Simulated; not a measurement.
Single-point calculation, with input and output: TaO$_{2}$

- system: TaO$_{2}$ (P-3m1, 3 atoms in the cell)
- method: DFT, PBE, plane waves, PAW

The structure was built on a prototype by a generator; it need not be a known phase. The run did not end well.

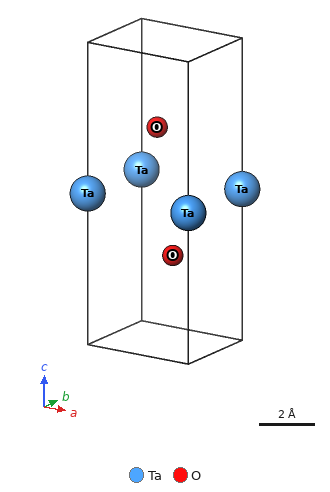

*The structure as given in the input (ball-and-stick view of the cell of the calculation, with the vacuum cut short, seen slightly off an axis). An atom can appear more than once, as a periodic image.*

**Outcome**

```csv
quantity,value
outcome,stopped at the time limit
space group (tolerance 0.01 Å),P-3m1 (164)
electrons treated,25
free energy,−11049.6378 eV
Fermi energy,−3.790 eV
net moment of the cell,1.00 μB
integrated absolute moment,7.13 μB
pressure,−1.75 GPa
largest force (length of the vector),0.844 eV/Å
hardware,"2 threads of Arm Neoverse V2, 24 GiB of memory available, shared host"
wall time,66 s (CPU time 2 min)
peak memory,1.1 GiB
```

**What went wrong**

This input holds a deliberate fault: a lattice typed in bohr (`crystal.lattice`). Numbers in bohr are read as ångström, so the cell is 1.89 times too large and the atoms hardly bond. The run was cut off by its time limit, so the output is incomplete. Warnings of the run: the search outside the symmetry group is no proof of a minimum.

**The input**
```yaml
crystal:
  lattice:
    - [5.75252234, 0.0, 0.0]
    - [-2.87626117, 4.98183048, 0.0]
    - [0.0, 0.0, 10.74461978]
  atoms:
    - { symbol: Ta, position: [0.0, 0.0, 0.0], spin: 1.0 }
    - { symbol: O, position: [0.3333333333333, 0.6666666666667, 0.196834959] }
    - { symbol: O, position: [0.6666666666667, 0.3333333333333, 0.803165041] }
basis:
  ecutwfc: 420
  ecutrho_ratio: 4
kpoints:
  mp_grid: { grid: [12, 12, 6] }
hamiltonian:
  xc: pbe
scf:
  occupations: { method: gaussian, width: 0.05 }
  max_iter: 100
output:
  forces: true
  stress: true
magnetization:
  spin_polarized: true
```

Command:
```bash
dft run input.yaml --threads 2 --pin off --max-ram 2662MiB --backend cpu --events-out ev --progress --plain --runs-dir out
```

**What the program printed**
```
Engine: dft, aarch64-unknown-linux-gnu
Pseudopotentials: kind: paw
Pseudopotential: Ta, paw, valence charge 13, recommended cutoff 420 eV (normal), Ta.paw
Pseudopotential: O, paw, valence charge 6, recommended cutoff 420 eV (normal), O.paw
Functional definition: PBE
  parameter kappa = 0.804
  parameter beta = 0.06672455060314922
  exchange = pbe_x(kappa = kappa, mu = beta*pi^2/3)
  correlation = pbe_c(beta = beta)
Crystal: 3 atoms, lattice volume = 307.920 Å³
Basis set: ecut = 420 eV, 6047 PW (Γ), exchange–correlation on 80×80×144 points (8 copies of the dense FFT grid, shifted against one another)
Bands: 17, of which v1, the nominal top of the filled ones, is band 13 counted from 1 (12 counted from 0)
Symmetry: 12 space group operations
Space group: P-3m1 (ITA 164), of the structure as read, at distance tolerance 6.8e-5 Å
Magnetic group: BNS 164.85 (UNI 1315), of the structure as read, at distance tolerance 6.8e-5 Å
k-points: 100 of 864
Non-local potential: Ta, projectors of the file, l = 0: 3, l = 1: 2, l = 2: 2, l = 3: 1
Non-local potential: O, projectors of the file, l = 0: 2, l = 1: 2, l = 2: 1
PAW form: soft (Blöchl's): semilocal exchange-correlation on the pseudo side does not see the compensation charge
PAW one-centre angular grid: Ta, 590 points (default); XC on 64 Gauss nodes
PAW one-centre angular grid: O, 110 points (default); XC on 64 Gauss nodes
Starting moments: Σ|m| = 1 μB on 1 of 3 sites
Initial wavefunctions: pseudopotential atomic-orbital guess
Functional: x = pbe(κ = 0.804, μ = 0.2195149727645171), c = pbe(β = 0.06672455060314922)
SCF iter   1: F=—  HF=-11057.639666 eV  |F-HF|=—  |Δ(HF+E_count)|=         —  Δρ=5.29e-2 (↑5.29e-2 ↓5.19e-2)  dr2=8.21e1  dr2_m=2.16e-2  M=1.000 μB ∫|m|=1.001 μB  β_m=0.30  ethr=3.10e-3  ⟨swp⟩=4.8  Hψ=13769  notcnv=0
Mixer restart at iter 1: flushing history
preconditioner: auto → none  [metal: Δε(μ)=0.007 eV  Ē_g=3.584 eV  σ=0.050 eV  W_gap=0.08  n_scr=36 (ndim 8)  ℏωp=7.6 eV  f_vac=0.526  D(μ)=20.00/eV (n_scr^D=208)  sad-step TF]
SCF iter   2: F=—  HF=-11048.773485 eV  |F-HF|=—  |Δ(HF+E_count)|=    8.87e0  Δρ=3.66e-2 (↑3.66e-2 ↓1.81e-2)  dr2=5.83e0  dr2_m=5.30e-1  M=1.024 μB ∫|m|=2.932 μB  β_m=0.27  ethr=3.10e-3  ⟨swp⟩=4.0  Hψ=10842  notcnv=0  defer=72
SCF iter   3: F=—  HF=-11048.012279 eV  |F-HF|=—  |Δ(HF+E_count)|=   7.61e-1  Δρ=2.68e-2 (↑2.68e-2 ↓1.23e-2)  dr2=9.55e-1  dr2_m=9.10e-1  M=1.000 μB ∫|m|=3.899 μB  β_m=0.45  ethr=3.10e-3  ⟨swp⟩=2.1  Hψ=7546  notcnv=0  defer=66
SCF iter   4: F=—  HF=-11048.419886 eV  |F-HF|=—  |Δ(HF+E_count)|=   4.08e-1  Δρ=3.53e-2 (↑3.53e-2 ↓1.64e-2)  dr2=2.91e0  dr2_m=1.87e0  M=0.684 μB ∫|m|=6.579 μB  β_m=0.12  ethr=3.10e-3  ⟨swp⟩=4.3  Hψ=11062  notcnv=0  defer=77  recentre
SCF iter   5: F=—  HF=-11048.447425 eV  |F-HF|=—  |Δ(HF+E_count)|=   2.75e-2  Δρ=1.94e-2 (↑1.32e-2 ↓1.94e-2)  dr2=2.57e0  dr2_m=6.13e-1  M=1.000 μB ∫|m|=4.466 μB  β_m=0.14  ethr=3.10e-3  ⟨swp⟩=3.7  Hψ=8722  notcnv=0  defer=65
SCF iter   6: F=—  HF=-11049.009424 eV  |F-HF|=—  |Δ(HF+E_count)|=   5.62e-1  Δρ=1.56e-2 (↑1.56e-2 ↓1.38e-2)  dr2=5.32e-1  dr2_m=5.37e-1  M=1.000 μB ∫|m|=5.941 μB  β_m=0.34  ethr=3.10e-3  ⟨swp⟩=2.7  Hψ=6472  notcnv=0  defer=64
SCF iter   7: F=—  HF=-11049.570553 eV  |F-HF|=—  |Δ(HF+E_count)|=   5.61e-1  Δρ=2.58e-2 (↑2.58e-2 ↓4.20e-3)  dr2=8.00e0  dr2_m=3.79e-1  M=1.000 μB ∫|m|=5.262 μB  β_m=0.58  ethr=2.13e-3  ⟨swp⟩=4.0  Hψ=8699  notcnv=0  defer=81  recentre
SCF iter   8: F=—  HF=-11049.358993 eV  |F-HF|=—  |Δ(HF+E_count)|=   2.12e-1  Δρ=1.23e-2 (↑6.76e-3 ↓1.23e-2)  dr2=9.11e-1  dr2_m=1.68e-1  M=1.000 μB ∫|m|=6.209 μB  β_m=0.53  ethr=2.13e-3  ⟨swp⟩=3.9  Hψ=8125  notcnv=0  defer=100
SCF iter   9: F=—  HF=-11049.430746 eV  |F-HF|=—  |Δ(HF+E_count)|=   7.18e-2  Δρ=1.03e-2 (↑6.36e-3 ↓1.03e-2)  dr2=2.67e-1  dr2_m=1.67e-1  M=1.000 μB ∫|m|=6.554 μB  β_m=0.74  ethr=2.13e-3  ⟨swp⟩=2.6  Hψ=5374  notcnv=0  defer=101
SCF iter  10: F=—  HF=-11049.600943 eV  |F-HF|=—  |Δ(HF+E_count)|=         —  Δρ=5.96e-3 (↑5.96e-3 ↓1.63e-3)  dr2=4.18e-2  dr2_m=2.68e-2  M=1.000 μB ∫|m|=7.040 μB  β_m=0.77  ethr=1.07e-3  ⟨swp⟩=3.8  Hψ=8413  notcnv=0  defer=100
SCF iter  11: F=—  HF=-11049.498193 eV  |F-HF|=—  |Δ(HF+E_count)|=   1.03e-1  Δρ=6.20e-3 (↑6.20e-3 ↓4.63e-3)  dr2=2.48e-2  dr2_m=7.76e-2  M=1.000 μB ∫|m|=7.302 μB  β_m=0.68  ethr=1.67e-4  ⟨swp⟩=5.1  Hψ=9654  notcnv=0  defer=107
SCF iter  12: F=—  HF=-11049.626876 eV  |F-HF|=—  |Δ(HF+E_count)|=   1.29e-1  Δρ=2.65e-3 (↑2.65e-3 ↓3.39e-4)  dr2=6.00e-3  dr2_m=5.34e-3  M=1.000 μB ∫|m|=7.164 μB  β_m=0.92  ethr=9.94e-5  ⟨swp⟩=4.2  Hψ=8820  notcnv=0  defer=103
SCF iter  13: F=—  HF=-11049.633381 eV  |F-HF|=—  |Δ(HF+E_count)|=   6.50e-3  Δρ=1.09e-3 (↑1.09e-3 ↓3.78e-4)  dr2=3.52e-3  dr2_m=7.64e-4  M=1.000 μB ∫|m|=7.123 μB  β_m=0.96  ethr=2.40e-5  ⟨swp⟩=2.4  Hψ=6192  notcnv=0  defer=100
SCF iter  14: F=—  HF=-11049.625893 eV  |F-HF|=—  |Δ(HF+E_count)|=   7.49e-3  Δρ=5.47e-3 (↑5.47e-3 ↓1.11e-3)  dr2=1.05e-1  dr2_m=2.98e-2  M=1.000 μB ∫|m|=6.965 μB  β_m=0.83  ethr=1.41e-5  ⟨swp⟩=3.8  Hψ=9101  notcnv=0  defer=103  recentre
SCF iter  15: F=—  HF=-11049.635975 eV  |F-HF|=—  |Δ(HF+E_count)|=   1.01e-2  Δρ=1.20e-3 (↑1.20e-3 ↓4.04e-4)  dr2=1.13e-2  dr2_m=7.76e-4  M=1.000 μB ∫|m|=7.070 μB  β_m=0.92  ethr=1.41e-5  ⟨swp⟩=3.0  Hψ=8676  notcnv=0  defer=100
SCF iter  16: F=—  HF=-11049.637364 eV  |F-HF|=—  |Δ(HF+E_count)|=   1.39e-3  Δρ=7.96e-4 (↑7.96e-4 ↓3.26e-5)  dr2=4.79e-3  dr2_m=4.24e-4  M=1.000 μB ∫|m|=7.088 μB  β_m=0.96  ethr=1.41e-5  ⟨swp⟩=2.3  Hψ=5114  notcnv=0  defer=100
SCF iter  17: F=—  HF=-11049.637645 eV  |F-HF|=—  |Δ(HF+E_count)|=   2.81e-4  Δρ=3.95e-4 (↑3.95e-4 ↓2.40e-5)  dr2=7.20e-4  dr2_m=1.09e-4  M=1.000 μB ∫|m|=7.115 μB  β_m=0.98  ethr=1.41e-5  ⟨swp⟩=1.6  Hψ=3838  notcnv=0  defer=100
SCF iter  18: F=—  HF=-11049.637729 eV  |F-HF|=—  |Δ(HF+E_count)|=   8.39e-5  Δρ=1.25e-4 (↑1.25e-4 ↓6.03e-5)  dr2=3.54e-5  dr2_m=1.23e-5  M=1.000 μB ∫|m|=7.126 μB  β_m=0.78  ethr=2.88e-6  ⟨swp⟩=2.3  Hψ=4867  notcnv=0  defer=100
SCF iter  19: F=—  HF=-11049.637767 eV  |F-HF|=—  |Δ(HF+E_count)|=   3.79e-5  Δρ=4.66e-5 (↑4.66e-5 ↓5.45e-6)  dr2=3.73e-6  dr2_m=1.53e-6  M=1.000 μB ∫|m|=7.130 μB  β_m=0.88  ethr=1.42e-7  ⟨swp⟩=2.3  Hψ=5785  notcnv=0  defer=100
SCF iter  20: F=—  HF=-11049.637771 eV  |F-HF|=—  |Δ(HF+E_count)|=   4.08e-6  Δρ=6.87e-6 (↑6.87e-6 ↓1.38e-6)  dr2=2.12e-7  dr2_m=3.56e-8  M=1.000 μB ∫|m|=7.129 μB  β_m=0.87  ethr=1.49e-8  ⟨swp⟩=2.1  Hψ=5815  notcnv=0  defer=100
SCF iter  21: F=—  HF=-11049.637771 eV  |F-HF|=—  |Δ(HF+E_count)|=   3.62e-8  Δρ=2.87e-6 (↑2.87e-6 ↓2.64e-7)  dr2=3.52e-8  dr2_m=6.26e-9  M=1.000 μB ∫|m|=7.129 μB  β_m=0.92  ethr=8.47e-10  ⟨swp⟩=2.4  Hψ=4879  notcnv=0  defer=100
SCF iter  22: F=-11049.637771 eV  HF=-11049.637771 eV  |F-HF|=2.58e-9  |Δ(HF+E_count)|=   8.13e-9  Δρ=1.22e-6 (↑1.22e-6 ↓2.13e-7)  dr2=4.88e-9  dr2_m=1.13e-9  M=1.000 μB ∫|m|=7.129 μB  ethr=1.41e-10  ⟨swp⟩=6.0  Hψ=14446  notcnv=0
SCF 1 converged in 22 iterations: F = -11049.637771 eV  dr2 = 4.88e-9
  greatest PAW one-centre occupation: 0.999 electrons in one spin orbital (limit 2), on the Ta atom at site 0 (counted from 0), in its partial waves of l = 0
```

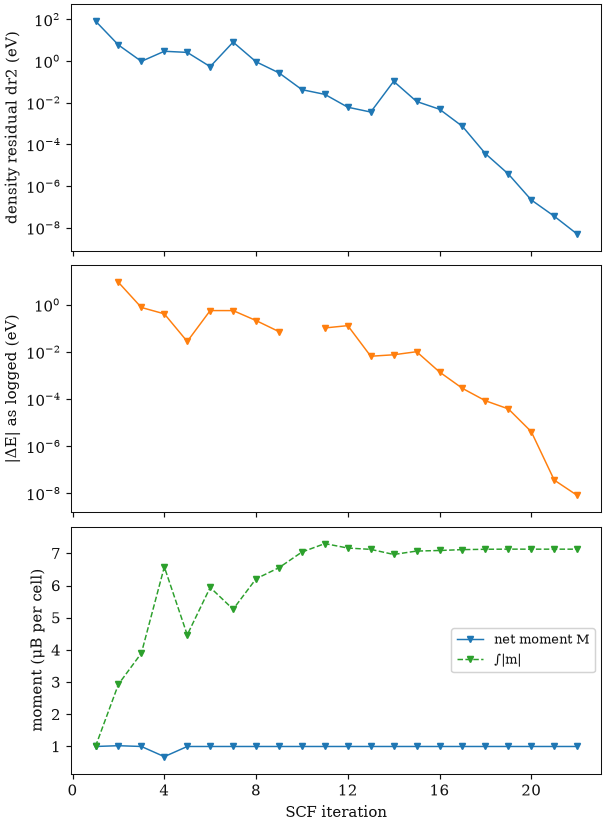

*Convergence of the self-consistent field: density residual dr2, size of the energy change and magnetic moment against the SCF iteration.*

The residual falls unevenly and jumps up by a factor of two or more 3 times on the way down. The field converged; the run failed or was cut off later. The net moment starts and ends at 1.0 μB per cell.

```
SCF converged after 22 iterations
Magnetization: 1.0000 μB (13.0000 up, 12.0000 down)
Absolute magnetization: 7.1290 μB (∫|ρ↑−ρ↓|, with the PAW one-centre terms)
Spin contamination: 2.8447 ħ² per cell (⟨S²⟩ above its minimum at these occupations)
Per-site moments (μB) at R_I (Å): [(3.393211168588251, 1.6241910514497369), (-1.5147354360021026, 1.6241910514497369), (-1.5147354360021024, 1.6241910514497369)]
Free energy (F): -11049.637771 eV
Harris-Foulkes:  -11049.637771 eV  (|F-HF|=2.58e-9)
Internal energy: -11049.627387 eV  (E = F + TS)
E sigma→0 (E₀):  -11049.632579 eV
Entropy (-TS):   -0.010384 eV (-3.461 meV/atom)
Fermi energy:    -3.790312 eV
--- Per-component energies (eV) ---
  E_band       = -518.915893
  E_kinetic    = 693.964297
  E_local      = -3407.324207  (includes V_loc(G=0)·N_el)
  E_nonlocal   = 113.879094
  E_hartree    = 1317.841300
  E_xc         = -353.305848
  E_vxc        = -374.819544  (∫ρ·V_xc dr)
  E_paw        = -8709.764455  (= ΣΔE_a)
  E_vpaw       = -180.301623  (= ΣTr[D̂ρ^β])
  E_aug_tail   = 0.004646  (compensation charges beyond the density's cutoff)
  E_ewald      = -704.922214
  E_smearing   = -0.010384  (= −TS)
  E_closure    = 0.000000  (closes the sum)
  Σ components = -11049.637771   (vs F -11049.637771, Δ=0.00e0)
--- Forces (eV/Å), atoms counted from 1 ---
  atom   1  Ta     0.00000000     0.00000000     0.00000000
  atom   2  O     -0.00000000    -0.00000000    -0.84386918
  atom   3  O      0.00000000     0.00000000     0.84386918
  max |Σ_I F_I| component: 1.11e-16 eV/Å
--- Stress (GPa, compression-positive) ---
       -1.703383       0.000000      -0.000000
        0.000000      -1.703383       0.000000
       -0.000000       0.000000      -1.857607
  P = ⅓ Tr σ = -1.7548 GPa (-17.548 kbar)
Error: SIGTERM received: cancelled ahead of the end of the searches for a lower state and the checks behind the self-consistent cycle: the result that stood is reported, with what was made of it, and may lie above the state on which the run would have ended. Run again (if it sets checkpoint.write, name a new directory there), the deck makes the searches and checks
```
